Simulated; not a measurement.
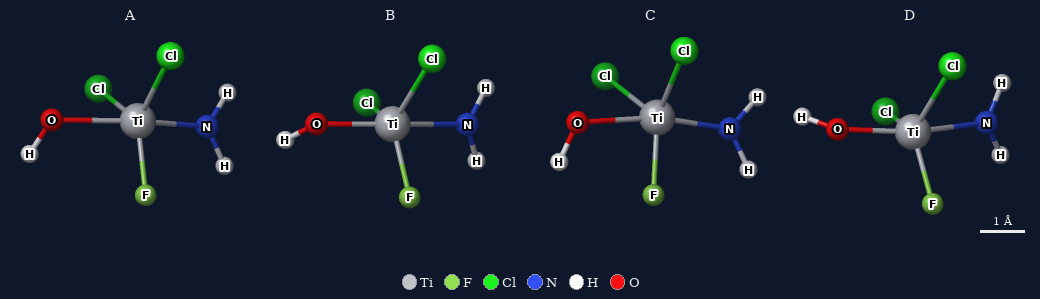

4 geometries from one relaxation of TiNH3OCl2F (multiplicity 2), in shuffled order. The picture is a ball-and-stick view, seen at a tilt.

The run was meant to prepare an end point of a later path (reaction) calculation, from a guessed geometry; whether the relaxed structure still is that end point isn't judged here.

Theory: UKS PBE/def2-SVP. Set-up: collinear spin; force threshold 0.03 eV/Å; at most 50 steps.

### Put them in the order of the run, from the start to the converged end.

C, A, B, D. They are steps 0, 3, 8, 16, at +27.9 kcal/mol, +19.6 kcal/mol, +1.80 kcal/mol relative to the last. The largest move after the best rigid fit is that of an H atom, 1.16 Å. By element the largest moves are H 1.16 Å, Cl 0.95 Å, F 0.65 Å, Ti 0.52 Å, N 0.16 Å, O 0.16 Å. Some distances before and after: N–Ti 1.902 → 2.127 Å, O–Ti 2.002 → 1.779 Å, Cl–Ti 2.243 → 2.382 Å, F–Ti 1.809 → 1.750 Å. Among the angles between lasting bonds that change: Cl–Ti–N 100.3° → 67.7°, F–Ti–O 79.8° → 103.3°, Ti–O–H 111.9° → 134.3°. Over 14 accepted moves (16 points after the start) the energy falls by 27.9 kcal/mol. Largest force component: 0.94 eV/Å at the start, 0.011 eV/Å at the end. The line search rejected the trial steps at points 5, 13 of the run, counted from 0.

Timing: the PBE/def2-SVP relaxation behind this (9 atoms in its input) needed 36 s of wall time on 4 threads of Intel Xeon 6975P-C (Granite Rapids), with a peak memory of 0.39 GiB. The command was `dft run input.yaml --threads 4 --pin off --max-ram 5120MiB --backend cpu --events-out ev --progress --plain --runs-dir out`. The host was shared, so the time is rough. The program was a development build.
